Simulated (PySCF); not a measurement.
**C5H14AlP (SMILES C[P+](C)([AlH3-])C1CC1): density, localisation and related maps**

```xyz
21

C    -0.7775   -1.7870   -0.9579
P    -0.5591   -0.2322   -0.0279
C    -1.7317   -0.3610    1.3646
Al   -0.9322    1.7663   -1.4095
C     1.0730   -0.3847    0.7371
C     1.7767    0.8631    1.2079
C     2.2788    0.1436    0.0019
H    -0.6398   -2.6664   -0.3105
H    -0.0424   -1.8161   -1.7751
H    -1.7853   -1.8081   -1.3974
H    -1.5869    0.5024    2.0294
H    -2.7599   -0.3301    0.9755
H    -1.5811   -1.2909    1.9336
H     0.2197    1.5827   -2.5188
H    -2.4437    1.4229   -1.8458
H    -0.7252    2.9269   -0.3131
H     1.2113   -1.2930    1.3363
H     1.2719    1.8223    1.0561
H     2.3453    0.7885    2.1381
H     3.2019   -0.4360    0.0818
H     2.1154    0.6099   -0.9746
```

Geometry: PBE0-D3(BJ)/def2-SVP.

Computed with PBE0/pcSseg-1, SCF density, gas phase, non-relativistic (PySCF).

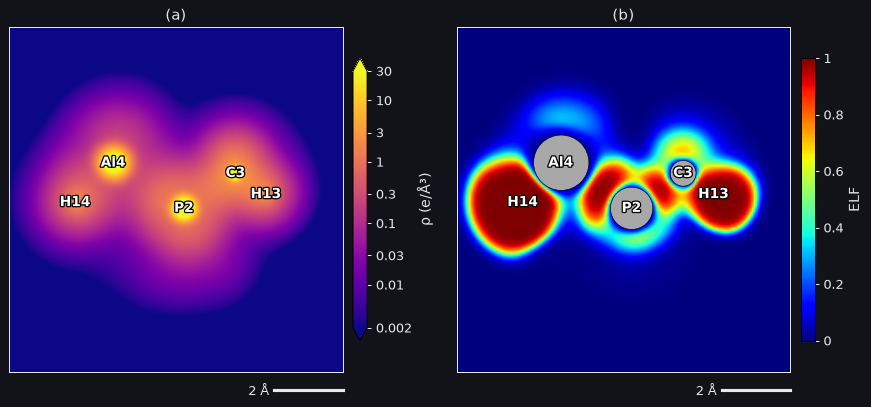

Figure 1. (a) electron density; (b) ELF on the plane of atoms C3, P2 and Al4. Grey discs cover the atomic cores in the ELF map.

Question: Read the bonding off the picture.

Answer: Atoms in the plane: P, C, Al and H. C–P (1.83 Å): ρ at the midpoint is about 1.2 e/Å³; the ELF peaks at about 0.95 between the atoms: a covalent bond. Al–P (2.46 Å): ρ is about 0.47 e/Å³ halfway; the ELF peaks at about 1 between the atoms, as expected for localised, covalent bonding. C–H (1.10 Å): ρ at the midpoint is about 1.9 e/Å³; the ELF climbs to about 1 towards the hydrogen, as it does in any bond to H; a covalent bond by its length. Al–H (1.61 Å): ρ at the midpoint is about 0.51 e/Å³; the ELF climbs to about 1 towards the hydrogen.

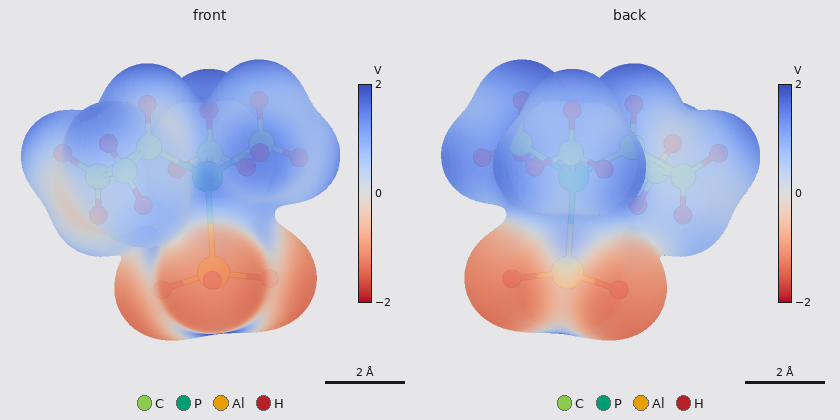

Figure 2. The electrostatic potential painted on the density surface at 0.004 e/bohr³, seen from the front and from behind; red is negative and blue positive.

Question: Where is the surface potential most negative and most positive?

Answer: The most negative region (about −1.3 V, or −30 kcal/mol for a unit charge) lies over H14, H15 and H16, the most positive (about +1.7 V, or +39 kcal/mol for a unit charge) over the Al, H and P atoms.

Question: How polar is the molecule by this calculation?

Answer: Its dipole moment is 5.79 D.

A run of the PBE0/pcSseg-1 NMR shielding calculation behind this (21 atoms in its input) took 44 s on one thread of Arm Neoverse V2, with a peak memory of 1.1 GiB. The host was shared with other jobs, which can slow a run.
